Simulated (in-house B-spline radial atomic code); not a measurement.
Many-body perturbation calculation for Fr⁺

- system: Fr⁺, core [Xe] 4f14 5d10 6s2 6p6.
- method: relativistic RPA (time-dependent Dirac-Hartree-Fock) and second-order many-body perturbation theory, no-pair Dirac-Coulomb, closed shell, B-spline basis (in-house B-spline radial atomic code)

### Input file
```
basis_form = 2
Z = 87
core_configuration = [Xe] 4f14 5d10 6s2 6p6
rms_radius = 5.6951
mass_number = 223
speed_of_light = 13703.5999084
box_radius = 25.846
lmax = 7
intervals = 65
virtual_cutoff = 189225.0
```

Launched within a batch (the task file carries these settings):
```bash
python <driver script> task.json out
```

The program writes its results to a structured record and prints no log; tables and figures of this report are taken from that record.

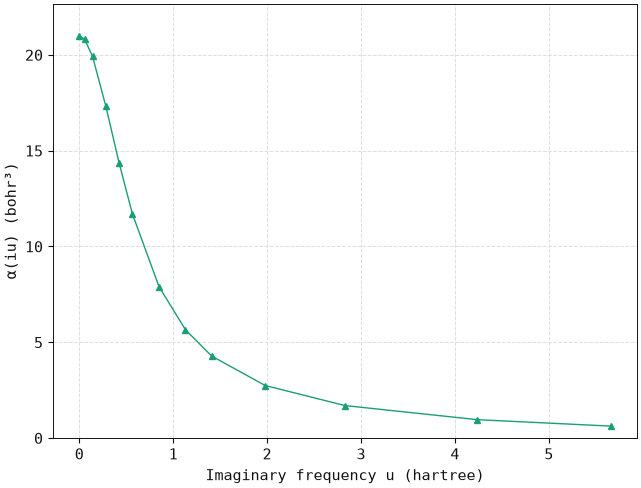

**Figure 1.** Dipole polarisability at imaginary frequency of Fr II (Fr⁺), [Xe] 4f¹⁴ 5d¹⁰ 6s² 6p⁶. Relativistic RPA on Dirac–Hartree–Fock, no-pair Dirac–Coulomb, finite nucleus, computed with a B-spline radial code. Speed of light scaled by 100. The static dipole polarisability is 21.0 bohr³; α(iu) falls to half of it near u = 0.64 hartree. The Casimir–Polder integral gives C₆ = 220 hartree bohr⁶ for two such species.

### Summary

- outcome: converged
- hardware: 1 CPU thread, shared host
- wall time: 46 s
